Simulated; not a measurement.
## Single-point calculation, with input and output: Al2Cu3

System: Al2Cu3 (P6₃/mmc, 10 atoms in the cell).
Method: DFT, PBE, plane waves, PAW.

The structure was made by a generator, so it may or may not be a known phase.

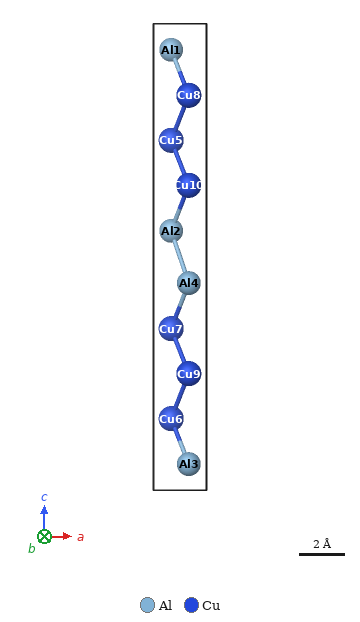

**Figure 1.** The structure as given in the input (ball-and-stick view of the cell of the calculation, along the b axis; atoms are numbered from 1 in the order of the input). An atom can appear more than once, as a periodic image. Near neighbours in the periodic cell (some may lie outside the picture): Al has 9 Al at 2.74 to 2.83 Å and 3 Cu at 2.58 Å; Cu has 12 Cu at 2.56 to 2.74 Å; Cu has 3 Al at 2.58 Å and 9 Cu at 2.56 to 2.74 Å.

The input:
```yaml
crystal:
  lattice:
    - [2.7393817993, 0.0, 0.0]
    - [-1.3696908996, 2.3723742288, 0.0]
    - [0.0, 0.0, 20.9130439144]
  atoms:
    - { symbol: al, position: [0.3333333333, 0.6666666667, 0.9439891818] }
    - { symbol: Al, position: [0.3333333333, 0.6666666667, 0.5560108182] }
    - { symbol: Al, position: [0.6666666667, 0.3333333333, 0.0560108182] }
    - { symbol: Al, position: [0.6666666667, 0.3333333333, 0.4439891818] }
    - { symbol: Cu, position: [0.3333333333, 0.6666666667, 0.75] }
    - { symbol: Cu, position: [0.3333333333, 0.6666666667, 0.1535328676] }
    - { symbol: Cu, position: [0.3333333333, 0.6666666667, 0.3464671324] }
    - { symbol: Cu, position: [0.6666666667, 0.3333333333, 0.8464671324] }
    - { symbol: Cu, position: [0.6666666667, 0.3333333333, 0.25] }
    - { symbol: Cu, position: [0.6666666667, 0.3333333333, 0.6535328676] }
basis:
  ecutwfc: 420
kpoints:
  mp_grid: { grid: [18, 18, 2] }
hamiltonian:
  xc: pbe
scf:
  occupations: { method: gaussian, width: 0.1 }
  max_iter: 60
output:
  forces: true
  eigenvalues: true
  stress: true
```

Hardware: 1 thread of Intel Xeon @ 2.50GHz (Skylake/Cascade Lake), 189 GiB of memory available, shared host.

Command:
```bash
dft run input.yaml --threads 1 --pin off --max-ram 2560MiB --backend cpu --events-out ev --progress --plain --runs-dir out
```

The program's output:
```
Error: YAML parse error: error: line 7 column 17: `al` is not an element symbol (H … Og, case-exact)
 --> <input>:7:17
  |
5 |     - [0.0, 0.0, 20.9130439144]
6 |   atoms:
7 |     - { symbol: al, position: [0.3333333333, 0.6666666667, 0.9439891818] }
  |                 ^ `al` is not an element symbol (H … Og, case-exact)
8 |     - { symbol: Al, position: [0.3333333333, 0.6666666667, 0.5560108182] }
9 |     - { symbol: Al, position: [0.6666666667, 0.3333333333, 0.0560108182] }
  |
```

Outcome:

- outcome: refused by the program
- space group (tolerance 0.01 Å): P6₃/mmc (194)

A setting was made wrong on purpose: an unknown element (`crystal.atoms[0].symbol`). The program refused the input: “YAML parse error: error: line 7 column 17: `al` is not an element symbol (H … Og, case-exact) --> <input>:7:17 | 5 | - [0.0, 0.0, 20.9130439144] 6 | atoms: 7 | - { symbol: al, position: [0.3333333333, 0.6666666667, 0.9439891818] } | ^ `al` is not an element symbol (H … Og, case-exact) 8 | - { symbol: Al, position: …”

The run behind this (10 atoms in its input) lasted 0.06 s of wall time on one thread of Intel Xeon at 2.5 GHz (Skylake/Cascade Lake). The machine was shared with other jobs. The program was a development build.
